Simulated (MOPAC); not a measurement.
**Frequency calculation of C₂F₂**

The run: frequency calculation of C₂F₂. Method and program: PM6-ORG, closed shell, dispersion built in (MOPAC 23.2.5).

The geometry was optimised with PM6-ORG.

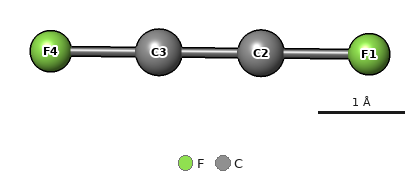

The input geometry (ball-and-stick view, seen on its broad side; atoms are numbered from 1 in the order of the input). Bond lengths as drawn: C–C 1.21 Å and C–F 1.28 Å.

Input file (c2f2.mop)
```
PM6-ORG FORCE THERMO(200,600,200) AUX(PRECISION=6) T=10M THREADS=1

FC#CF
F -0.138522 1 0.135616 1 1.865383 1
C -0.034041 1 0.032900 1 0.594543 1
C 0.064515 1 -0.064061 1 -0.605956 1
F 0.169000 1 -0.166859 1 -1.876788 1
```

Machine: 1 thread of Arm Neoverse N1, 98 GiB of memory available, shared host.

Command:
```bash
mopac c2f2.mop
```

Log
```
MOPAC v23.2.5
PM6-ORG CALCULATION RESULTS

 *  PM6-ORG    - The PM6-ORG Hamiltonian to be used
 *  FORCE      - FORCE CALCULATION SPECIFIED
 *  THREADS=1  - MULTI-THREADING NOT USED
 *  AUX        - OUTPUT AUXILIARY INFORMATION
 *  THERMO     - THERMODYNAMIC QUANTITIES TO BE CALCULATED
PM6-ORG FORCE THERMO(200,600,200) AUX(PRECISION=6) T=10M THREADS=1

 FC#CF
   ATOM   CHEMICAL          X               Y               Z
  NUMBER   SYMBOL      (ANGSTROMS)     (ANGSTROMS)     (ANGSTROMS)

     1       F         -0.13852200  *   0.13561600  *   1.86538300  *
     2       C         -0.03404100  *   0.03290000  *   0.59454300  *
     3       C          0.06451500  *  -0.06406100  *  -0.60595600  *
     4       F          0.16900000  *  -0.16685900  *  -1.87678800  *

          CARTESIAN COORDINATES

    NO.       ATOM           X           Y           Z

     1         F         -0.1385      0.1356      1.8654
     2         C         -0.0340      0.0329      0.5945
     3         C          0.0645     -0.0641     -0.6060
     4         F          0.1690     -0.1669     -1.8768

           Empirical Formula: C2 F2  =     4 atoms

      MOLECULAR POINT GROUP   :   D*h

      RHF CALCULATION, NO. OF DOUBLY OCCUPIED LEVELS = 11

          HEAT OF FORMATION =      -7.954244 KCALS/MOLE

          CARTESIAN COORDINATE DERIVATIVES

   NUMBER  ATOM         X            Y            Z

     1       F      0.004561     0.000362    -0.001471
     2       C     -0.003308    -0.002886     0.000983
     3       C      0.004795     0.004804     0.002469
     4       F     -0.006048    -0.002280    -0.001981

 DIPOLE           X         Y         Z       TOTAL
 POINT-CHG.     0.000     0.000     0.000     0.000
 HYBRID         0.000    -0.000    -0.000     0.000
 SUM            0.000     0.000     0.000     0.000

          GRADIENT NORM =   0.01188

          MOLECULAR WEIGHT =   62.02

          ROTATIONAL CONSTANTS IN CM(-1)

          A =    0.00000000   B =    0.11742350   C =    0.11742350

           PRINCIPAL MOMENTS OF INERTIA IN UNITS OF 10**(-40)*GRAM-CM**2

          A =        0.0000   B =      238.3914   C =      238.3914

          ORIENTATION OF MOLECULE IN FORCE CALCULATION

    NO.       ATOM         X         Y         Z

     1          F      -1.8835   -0.0001    0.0000
     2          C      -0.6042   -0.0001    0.0000
     3          C       0.6042    0.0001    0.0000
     4          F       1.8835    0.0001   -0.0001

    FIRST DERIVATIVES WILL BE USED IN THE CALCULATION OF SECOND DERIVATIVES

          ESTIMATED TIME TO COMPLETE CALCULATION =        0.19 SECONDS

    FOR POINT-GROUP D*h  THERE ARE 120 UNIQUE SYMMETRY FUNCTIONS.

 STEP:   1 TIME =     0.01 SECS, INTEGRAL =      0.01 TIME LEFT:    599.98
 STEP:   2 TIME =     0.01 SECS, INTEGRAL =      0.02 TIME LEFT:    599.98
 STEP:   3 TIME =     0.00 SECS, INTEGRAL =      0.02 TIME LEFT:    599.98
 STEP:   4 TIME =     0.01 SECS, INTEGRAL =      0.02 TIME LEFT:    599.97
 STEP:   5 TIME =     0.01 SECS, INTEGRAL =      0.03 TIME LEFT:    599.96
 STEP:   6 TIME =     0.01 SECS, INTEGRAL =      0.04 TIME LEFT:    599.95
 STEP:   7                       INTEGRAL =      0.04 TIME LEFT:    599.95
 STEP:   8                       INTEGRAL =      0.04 TIME LEFT:    599.95
 STEP:   9                       INTEGRAL =      0.04 TIME LEFT:    599.95
 STEP:  10                       INTEGRAL =      0.04 TIME LEFT:    599.95
 STEP:  11                       INTEGRAL =      0.04 TIME LEFT:    599.95
 STEP:  12                       INTEGRAL =      0.04 TIME LEFT:    599.95

(To convert to Hartree/Bohr^2, multiply by (10^(-21) x N x a0^2)/(4.184 x 627.51) =  0.0642)

           FORCE MATRIX IN MILLIDYNES/ANGSTROM

                  F  1       C  2       C  3       F  4
 ------------------------------------------------------
     F    1  10.078188
     C    2   9.282017  27.996915
     C    3   0.729075  17.996466  27.996915
     F    4   0.212877   0.731469   9.282017  10.078188

          HEAT OF FORMATION =      -7.954244 KCALS/MOLE

          ZERO POINT ENERGY       8.707 KCAL/MOL

           NORMAL COORDINATE ANALYSIS (Total motion = 1 Angstrom)

   Root No.       1         2         3         4         5         6         7

                 1 Piu     1 Piu     1 Pig     1 Pig     1 Sig     1 Siu     2 Sig

                 279.5     279.5     284.5     284.5     863.7    1518.4    2580.5

           1    0.0000   -0.0000   -0.0000    0.0000    0.4132   -0.1937   -0.0586
           2   -0.1936    0.0027    0.0843   -0.0012    0.0000   -0.0000    0.0000
           3   -0.0027   -0.1936    0.0012    0.0843   -0.0000   -0.0000    0.0000
           4   -0.0000    0.0000    0.0000   -0.0000    0.0868    0.3063    0.4414
           5    0.3063   -0.0042   -0.4156    0.0060    0.0000    0.0000    0.0000
           6    0.0042    0.3063   -0.0060   -0.4156   -0.0000   -0.0000   -0.0000
           7   -0.0000    0.0000   -0.0000    0.0000   -0.0868    0.3063   -0.4414
           8    0.3063   -0.0042    0.4156   -0.0060   -0.0000    0.0000   -0.0000
           9    0.0042    0.3063    0.0060    0.4156    0.0000   -0.0000    0.0000
          10    0.0000   -0.0000    0.0000   -0.0000   -0.4132   -0.1937    0.0586
          11   -0.1936    0.0027   -0.0843    0.0012   -0.0000   -0.0000   -0.0000
          12   -0.0027   -0.1936   -0.0012   -0.0843    0.0000    0.0000   -0.0000

           MASS-WEIGHTED COORDINATE ANALYSIS (NORMAL COORDINATES)

   Root No.       1         2         3         4         5         6         7

                 1 Piu     1 Piu     1 Pig     1 Pig     1 Sig     1 Siu     2 Sig

                 279.5     279.5     284.5     284.5     863.7    1518.4    2580.5

           1    0.0000   -0.0000   -0.0000    0.0000    0.6974   -0.4401   -0.1165
           2   -0.4400    0.0076    0.1748    0.0006    0.0000   -0.0000    0.0000
           3   -0.0076   -0.4400   -0.0006    0.1748   -0.0000   -0.0000    0.0000
           4   -0.0000    0.0000    0.0000   -0.0000    0.1165    0.5535    0.6974
           5    0.5534   -0.0095   -0.6852   -0.0022    0.0000    0.0000    0.0000
           6    0.0095    0.5534    0.0022   -0.6852   -0.0000   -0.0000   -0.0000
           7   -0.0000    0.0000   -0.0000    0.0000   -0.1165    0.5535   -0.6974
           8    0.5534   -0.0095    0.6852    0.0022   -0.0000    0.0000   -0.0000
           9    0.0095    0.5534   -0.0022    0.6852    0.0000   -0.0000    0.0000
          10    0.0000   -0.0000    0.0000   -0.0000   -0.6974   -0.4401    0.1165
          11   -0.4400    0.0076   -0.1748   -0.0006   -0.0000   -0.0000   -0.0000
          12   -0.0076   -0.4400    0.0006   -0.1748    0.0000    0.0000   -0.0000

          DESCRIPTION OF VIBRATIONS

 VIBRATION          2    1Piu        ATOM PAIR     ENERGY CONTRIBUTION    RADIAL
 FREQUENCY           279.46         F 1 -- C 2         +35.7% ( 68.3%)      0.0%
 TRANSITION DIPOLE   0.2875         C 3 -- F 4         +35.7% ( 68.3%)      0.0%
 TRAVEL (Ang.)       0.2561         C 2 -- C 3         +28.7% ( 61.3%)      0.0%
 REDUCED MASS        3.6794
 EFFECTIVE MASS     14.5282
 FORCE CONSTANT      0.1693

 VIBRATION          4    1Pig        ATOM PAIR     ENERGY CONTRIBUTION    RADIAL
 FREQUENCY           284.47         C 2 -- C 3         +49.3% ( 93.7%)      0.0%
 TRANSITION DIPOLE   0.0000         C 3 -- F 4         +25.3% ( 67.1%)      0.0%
 TRAVEL (Ang.)       0.2109         F 1 -- C 2         +25.3% ( 67.1%)      0.0%
 REDUCED MASS        5.3296
 EFFECTIVE MASS     12.4048
 FORCE CONSTANT      0.2541

 VIBRATION          5    1Sig        ATOM PAIR     ENERGY CONTRIBUTION    RADIAL
 FREQUENCY           863.75         F 1 -- C 2         +39.2% ( 65.7%)    100.0%
 TRANSITION DIPOLE   0.0000         C 3 -- F 4         +39.2% ( 65.7%)    100.0%
 TRAVEL (Ang.)       0.0932         C 2 -- C 3         +21.5% ( 48.6%)    100.0%
 REDUCED MASS        8.9948
 EFFECTIVE MASS     18.9756
 FORCE CONSTANT      3.9538

 VIBRATION          6    1Siu        ATOM PAIR     ENERGY CONTRIBUTION    RADIAL
 FREQUENCY          1518.42         C 3 -- F 4         +40.7% ( 90.6%)    100.0%
 TRANSITION DIPOLE   3.9370         F 1 -- C 2         +40.7% ( 90.6%)    100.0%
 TRAVEL (Ang.)       0.1099         C 2 -- C 3         +18.6% ( 61.3%)      0.0%
 REDUCED MASS        3.6794
 EFFECTIVE MASS     14.5282
 FORCE CONSTANT      4.9981

 VIBRATION          7    2Sig        ATOM PAIR     ENERGY CONTRIBUTION    RADIAL
 FREQUENCY          2580.52         C 2 -- C 3         +60.0% ( 97.4%)    100.0%
 TRANSITION DIPOLE   0.0000         F 1 -- C 2         +20.0% ( 56.2%)    100.0%
 TRAVEL (Ang.)       0.0678         C 3 -- F 4         +20.0% ( 56.2%)    100.0%
 REDUCED MASS        5.6908
 EFFECTIVE MASS     12.1820
 FORCE CONSTANT     22.3274

      SYMMETRY NUMBER FOR POINT-GROUP D*h =  2

          SYSTEM IS A GROUND STATE

 FC#CF

          MOLECULE IS LINEAR

          THERE ARE  7 GENUINE VIBRATIONS IN THIS SYSTEM
          THIS THERMODYNAMICS CALCULATION IS LIMITED TO
          MOLECULES WHICH HAVE NO INTERNAL ROTATIONS

                    CALCULATED THERMODYNAMIC PROPERTIES
                                          *
   TEMP. (K)   PARTITION FUNCTION   H.O.F.    ENTHALPY  HEAT CAPACITY ENTROPY
                                   KCAL/MOL   CAL/MOLE    CAL/K/MOL  CAL/K/MOL

 298.00  VIB.     0.3323D+01                  1153.0493     7.4490     6.2557
         ROT.     0.8819D+03                   592.1869     1.9872    15.4647
         INT.     0.2931D+04                  1745.2361     9.4363    21.7204
         TRA.     0.4722D+27                  1480.4672     4.9680    38.2917
         TOT.                       -7.954    3225.7033    14.4043    60.0121

 200.00  VIB.     0.1762D+01                   493.5010     5.8626     3.5928
         ROT.     0.5919D+03                   397.4409     1.9872    14.6722
         INT.     0.1043D+04                   890.9418     7.8498    18.2650
         TRA.     0.2596D+27                   993.6021     4.9680    36.3106
         TOT.                       -9.295    1884.5439    12.8178    54.5756

 400.00  VIB.     0.6374D+01                  1970.0468     8.5114     8.6059
         ROT.     0.1184D+04                   794.8817     1.9872    16.0496
         INT.     0.7546D+04                  2764.9285    10.4986    24.6556
         TRA.     0.7343D+27                  1987.2043     4.9680    39.7542
         TOT.                       -6.428    4752.1327    15.4666    64.4098

 600.00  VIB.     0.2019D+02                  3825.4991     9.9449    12.3480
         ROT.     0.1776D+04                  1192.3226     1.9872    16.8554
         INT.     0.3586D+05                  5017.8217    11.9321    29.2033
         TRA.     0.1349D+28                  2980.8064     4.9680    41.7685
         TOT.                       -3.181    7998.6281    16.9001    70.9719

   *: NOTE: HEATS OF FORMATION ARE RELATIVE TO THE
            ELEMENTS IN THEIR STANDARD STATE AT 298K
              (=  Standard Enthalpy of Formation).

            Hvib:  Zero-point energy is not included.
                   frequencies of less than zero cm-1 are not included.
            Hrot = (3/2)RT
            Htra = (3/2)RT + pV = (5/2)RT

            Heat capacity is Cp, not Cv

           FORCE CONSTANT IN CARTESIAN COORDINATES (Millidynes/A)

    ATOM   CHEMICAL       X               Y               Z
   NUMBER   SYMBOL  FORCE CONSTANT  FORCE CONSTANT  FORCE CONSTANT

      1       F       10.072219        0.198001        0.198001
      2       C       27.992133        0.436940        0.436940
      3       C       27.992133        0.436940        0.436940
      4       F       10.072219        0.198001        0.198001

 *                    *
 * JOB ENDED NORMALLY *
 *                    *

 TOTAL JOB TIME:             0.07 SECONDS

 == MOPAC DONE ==
```

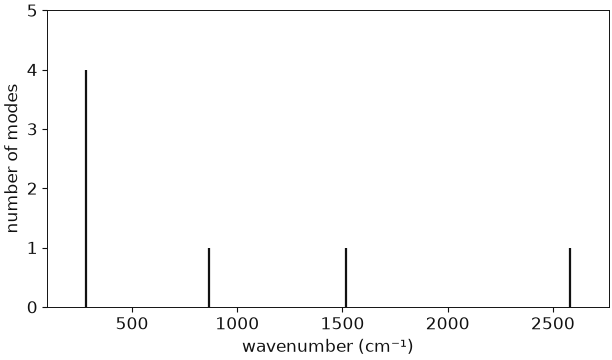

Harmonic vibrational wavenumbers from the force constants; neighbouring modes closer than 10 cm⁻¹ are counted in one stick. 7 modes from 279 to 2581 cm⁻¹, none imaginary.

Results in brief

- outcome: converged
- heat of formation: −7.95 kcal/mol
- basis functions: 16
- zero-point energy: 0.013875 hartree
- wavenumbers, lowest and highest: 279 and 2581 cm⁻¹
- peak memory: 0.072 GiB

Remarks

MOPAC's energies along a path are heats of formation.
